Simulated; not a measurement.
**InCl3F: nudged elastic band (part 2 of 2)**

The same run, continued: InCl3F, multiplicity 2; UHF/def2-SVP. The run did not end well. It belongs to a series of runs on one base structure; here: band between the two ends.

Geometry of the input (Å):
```
In -0.0005  -0.0000  -0.2004
Cl -0.0016  -0.0001  2.1254
Cl 2.0148  0.0000  -1.3580
Cl -2.0145  0.0000  -1.3600
F  0.0018  0.0000  5.5330
```

## What the program printed, continued
```
NEB iter  59: max|band force component| = 2.912e0 eV/Å  barrier→ = 2.6218 eV  barrier← = -0.0348 eV  CI = image 5  Δτ_max = 0.1984 Å  (385 SCF iters)
the calculation of the forces begins
reference -45351.24296880 eV, -1666.6274389270 hartree; 41, 40 occupied and 53, 54 virtual orbitals, 1005 factors
these checks for a lower state are left out or cut short: starts, cluster_reference, orbital_swaps, neighbouring_geometries, increment
1005 factors; integrals over basis functions are off by at most 8.8e-4 eV
mean field -45351.19426068 eV, -1666.6256489366 hartree, gradient 1.1e-5 eV, S^2 0.759864; 0 other end points of the search recorded, 0 dependent functions left out
the calculation of the forces begins
reference -45351.19426068 eV, -1666.6256489366 hartree; 41, 40 occupied and 53, 54 virtual orbitals, 1005 factors
NEB iter  60: max|band force component| = 1.936e0 eV/Å  barrier→ = 2.6224 eV  barrier← = -0.0341 eV  CI = image 5  Δτ_max = 0.1988 Å  (394 SCF iters)
```

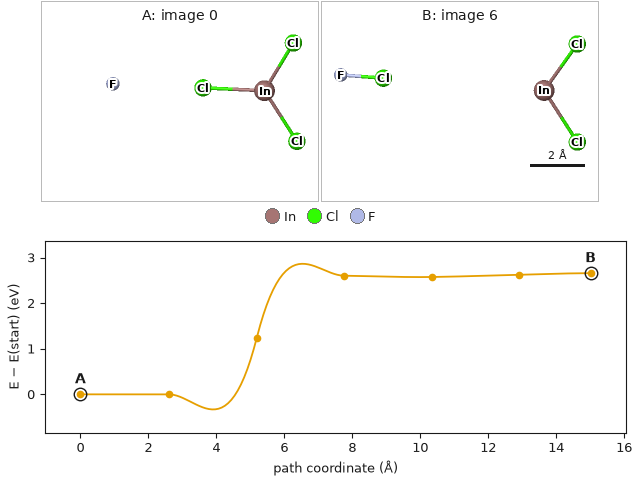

**Figure 1.** Images of the last band (counted from 0; ball-and-stick, seen at a tilt) above the energy along the path; the line is a cubic interpolation that uses the forces. No image lies above both ends; the end is 2.657 eV above the start. A local maximum stands at image 3, 2.602 eV from the start. The path is 15.02 Å long. The band had not converged after 60 iterations.

```
Unfinished report: {"positions_ang":[[0.25278203280851763,-0.00023137049867576383,-1.047428937908707],[-0.9790032253183926,-0.00023020398567327142,5.542567700571714],[2.1163469234270136,-0.00006756785181320677,-2.517447495890882],[-1.8753719258287973,0.0001988278199837764,-2.100898998038769],[0.48524619491165777,0.0003293145161784656,4.863207731266647]],"unchecked":["starts","cluster_reference","orbital_swaps","neighbouring_geometries","increment"],"mean_field":{"relativity":"none","state":{"energy":{"ev":-45351.194260684206,"hartree":-1666.6256489365994},"converged":true,"gradient_ev":0.00001116763553764432,"stability":{"kind":"minimum","curvature_ev":4.581927055536824},"curvature_floor_ev":0.00030000000000000003,"spin_squared":0.7598643366164808},"others":[],"fillings":{"estimated":0,"unestimated":0,"tried":0,"untried":0,"excluded_magnetic_sites":0},"n_dropped_functions":0,"n_trapped_functions":0,"passes":{"evaluations":3,"products":48},"factors":{"origin":"Cholesky decomposition","count":1005,"bound_ev":0.0008837330743817734},"gradient_stop_ev":0.00009,"reference_kind":"stationary","symmetry":{"irreps":["A"],"axes":[[0.9997592752937867,-0.00007620540812715124,-0.021940502655538815],[0.00007543750950401208,0.999999996512811,-0.00003582680132949835],[0.021940505309224156,0.00003416304005567374,0.9997592775561837]],"occupied":[{"A":41},{"A":40}]},"held":{"pivots":1004,"left_out":0,"joined":1},"density_repulsion":{"missed_ev":0.00002775186188183876,"excess_ev":0.0,"most_excess_ev":0.0002187,"are_drawn_again":false,"n_first_factors":1005,"energy_change_ev":0.0,"n_dropped_ends":0}},"factors":{"origin":"Cholesky decomposition","count":1005,"bound_ev":0.0008837330743817734},"n_frozen":0,"n_occupied":[41,40],"n_virtual":[53,54],"reference":{"ev":-45351.194260684206,"hartree":-1666.6256489365994},"total":{"ev":-45351.194260684206,"hartree":-1666.6256489365994},"forces_ev_per_angstrom":[[0.0028599455100810356,1.6334398837962745e-6,0.0025079032367808724],[-0.019733849260752116,-5.998436208522189e-6,0.014508516914196488],[0.0025562047954245304,-2.394196934228813e-7,-0.000011326583352683788],[-0.002500784423394236,-2.8559410261050234e-7,0.004198462812862062],[0.01681848338451346,4.890010099572352e-6,-0.021203556387026257]],"charge_distribution":{"dipole_moment_e_ang":[-0.1989930810647174,-0.0002694225808493645,0.8451214344296554],"mulliken_charges_e":[0.7913087178919476,0.34181704682793423,-0.39497733645630007,-0.3964961356505263,-0.3416522926130643],"lowdin_charges_e":[0.023602192713084946,0.25063357546074627,-0.010990307210729355,-0.012861949552135599,-0.25038351141099646]},"n_threads":2,"memory_gib":2.556818182580173,"seconds":{"hamiltonian":1.469223446,"orbitals":0.0,"second_order":0.0,"solver_start":0.0,"cycles":0.0,"cycle":0.0,"perturbative":0.0,"full_ci_increment":0.0,"forces":0.0}}
this run last wrote the band of iteration 60 to [file]
Error: NEB band did not converge after 60 iterations: max|band force component| = 1.94e0 eV/Å (threshold 3.0e-2); raise `neb.max_iterations` in a new run, which can start from the last band evaluated (`neb.initial_path`, with `crystal.atoms` and `neb.final_atoms` set to its first and last images), add images, or start from endpoints closer to local minima. Where this run's directory can be resumed (`checkpoint.write`), a resume goes on for up to `neb.max_iterations` more; to start a new run from the last band, take its images' positions from the `neb_iteration` event of iteration 60 (`data.images[].positions_ang`), in the event stream of the run that computed that iteration (not this run's, if it was resumed behind it). With `checkpoint.write`, `steps/00-neb/state/checkpoint.json` in the run directory holds the last saved band, under `neb.evaluated.images[].positions_ang` (a band under a hybrid functional on support functions is neither saved nor resumed: `neb.initial_path` says where its path is): check the last entry of `neb.iterations` there, which is earlier than 60 if that iteration was not saved or its write failed. If the band's step has no `state` directory and holds `state.next`, a write was cut short, and the file is under `state.next` instead (behind a loss of power it can be under `state.prev`)
this run wrote the band of iteration 60 to [file] as well, whether or not its events were kept: a new run's `neb.initial_path` can list its `images[].positions_ang`
a run's events are kept only if it was started with --events-out <file>, and are in that file
```

## The last band as extended XYZ (Å, eV, eV/Å)
```
5
Properties=species:S:1:pos:R:3:forces:R:3 image=0 energy=-45353.81668
In   -0.0005    0.0000   -0.2004    0.0000   0.0000  -0.0001
Cl   -0.0016   -0.0001    2.1254    0.0000   0.0000  -0.0022
Cl    2.0148    0.0000   -1.3580   -0.0003   0.0000   0.0000
Cl   -2.0145    0.0000   -1.3600    0.0003   0.0000  -0.0001
F     0.0018    0.0000    5.5330    0.0000   0.0000   0.0025
5
Properties=species:S:1:pos:R:3:forces:R:3 image=1 energy=-45353.81609
In   -0.3673   -0.0086   -0.0713   -0.1153   0.0022   0.0176
Cl   -1.4517   -0.0295    1.9915    0.0394   0.0006  -0.0772
Cl    1.9518   -0.0362   -0.1682    0.0444  -0.0009   0.0004
Cl   -1.6107    0.0410   -2.0404    0.0360  -0.0019   0.0682
F     1.4779    0.0333    5.0285   -0.0045  -0.0001  -0.0089
5
Properties=species:S:1:pos:R:3:forces:R:3 image=2 energy=-45352.58489
In   -0.0819    0.0207    0.0766    0.2931   0.0617   0.0608
Cl    0.0603    0.2443    2.4090    0.1425   0.8302  -3.7361
Cl    2.1002   -0.0591   -0.7224    0.0532  -0.0463  -0.2565
Cl   -1.9016   -0.0334   -1.3618   -0.0105  -0.0135   0.1558
F    -0.1770   -0.1726    4.3386   -0.4783  -0.8321   3.7761
5
Properties=species:S:1:pos:R:3:forces:R:3 image=3 energy=-45351.21489
In   -0.3080   -0.0209   -0.1662    0.0175  -0.0027  -0.0256
Cl   -0.5673   -0.0650    4.3461    0.0160   0.0013   0.0168
Cl    2.0003   -0.0240   -0.7234   -0.0130   0.0002  -0.0048
Cl   -1.7912    0.0260   -2.0269    0.0066   0.0019   0.0102
F     0.6662    0.0839    3.3104   -0.0271  -0.0006   0.0034
5
Properties=species:S:1:pos:R:3:forces:R:3 image=4 energy=-45351.24297
In    0.7596    0.0105   -0.2854   -0.0021   0.0002   0.0084
Cl   -1.1646    0.0176    4.5306    0.0012  -0.0007  -0.0127
Cl    2.0233    0.0006   -2.3010   -0.0030  -0.0004   0.0093
Cl   -1.5970   -0.0050   -0.5912   -0.0015   0.0002   0.0050
F    -0.0214   -0.0237    3.3871    0.0055   0.0008  -0.0100
5
Properties=species:S:1:pos:R:3:forces:R:3 image=5 energy=-45351.19426
In    0.2528   -0.0002   -1.0474    0.0029   0.0000   0.0025
Cl   -0.9790   -0.0002    5.5426   -0.0197   0.0000   0.0145
Cl    2.1163   -0.0001   -2.5174    0.0026   0.0000   0.0000
Cl   -1.8754    0.0002   -2.1009   -0.0025   0.0000   0.0042
F     0.4852    0.0003    4.8632    0.0168   0.0000  -0.0212
5
Properties=species:S:1:pos:R:3:forces:R:3 image=6 energy=-45351.16016
In   -0.0002    0.0000   -1.3038    0.0000   0.0000  -0.0035
Cl    0.0012    0.0000    4.7727    0.0001   0.0000   0.0059
Cl    2.0133    0.0000   -2.5574   -0.0002   0.0000  -0.0027
Cl   -2.0137    0.0000   -2.5573    0.0002   0.0000  -0.0027
F    -0.0006    0.0000    6.3858    0.0000   0.0000   0.0030
```

## Outcome

- outcome: not converged
- highest image above the start (band not converged): 2.622 eV
- highest image above the end: −0.034 eV
- wall time: 12 min (CPU time 23 min)
- peak memory: 0.38 GiB

## What went wrong

The run did not converge: “NEB band did not converge after 60 iterations: max|band force component| = 1.94e0 eV/Å (threshold 3.0e-2); raise `neb.max_iterations` in a new run, which can start from the last band evaluated (`neb.initial_path`, with `crystal.atoms` and `neb.final_atoms` set to its first and last images), add images, or start from endpoints closer to local minima …” Its last values aren't those of a finished run.

Hardware used: 2 threads of Arm Neoverse V2. The host was shared with other jobs. The program was a development build.
